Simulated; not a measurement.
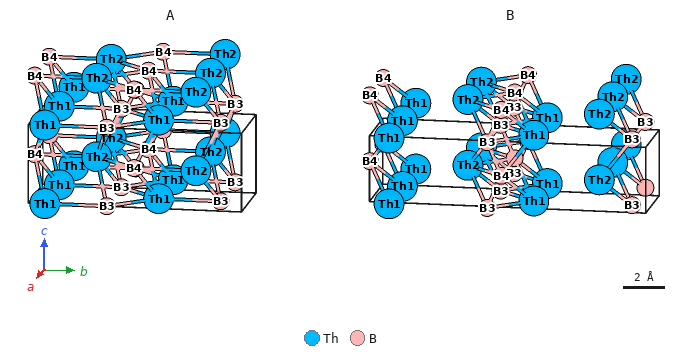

Two geometries of solid ThB (built on the CrB type) (coarse preliminary run), drawn at one scale. One is the start of a relaxation, the other its converged end. The picture is a ball-and-stick view of the conventional cell (2 times the calculation's cell), repeated 2 × 1 × 2 with one cell outlined, seen slightly off an axis. Lengths and directions refer to the drawn axes.

Method: DFT PBE, scalar-relativistic, plane waves, PAW. Set-up: plane-wave cutoff 420 eV; k-point mesh 6 × 6 × 6; occupations gaussian; smearing width 0.05 eV; no spin polarisation; cell relaxed at fixed volume; force threshold 0.04 eV/Å; at most 40 steps.

**Which geometry has the lower energy?**

Structure B is the relaxed one. After 9 accepted moves (12 points after the start) the energy has fallen by 1.564 eV per cell of the calculation. The largest force component goes from 1.1 to 0.034 eV/Å. Pressure: −11.77 GPa at the start and −2.21 GPa at the end. The line search rejected the trial step at point 7 of the run. At 2 points the geometry stayed and the basis and grid were re-selected for the new cell (energy shift of 89.1 meV per cell of the calculation at most each time). The largest moves relative to the cell, 0.53 Å, are those of B3 and B4. B3 goes along +b. Largest moves by element: B 0.53 Å, Th 0.36 Å. The drawn cell changes at constant volume: a 4.019 → 3.702 Å (−7.9 %), b 10.621 → 13.765 Å (+29.6 %), c 3.960 → 3.318 Å (−16.2 %). Some distances before and after: Th1–B3 3.088 → 4.892 Å, Th1–Th2 3.593 → 4.375 Å, Th1–Th1 3.960 → 3.318 Å, B3–B4 2.402 → 1.800 Å. Bonds break: Th1–B3 (3.09 → 4.89 Å), Th2–B4 (3.09 → 4.89 Å). Bond angles that change, for instance: Th1–B4–Th1 146.0° → 125.1°, B3–Th2–B3 146.0° → 125.1°, B3–Th2–B3 84.3° → 72.6°. The space group stays Cmcm (No. 63).

Cost: the PBE fixed-volume relaxation behind this (4 atoms in its input) took 77 s of wall time on 2 threads (processor not recorded). The program was a development build.
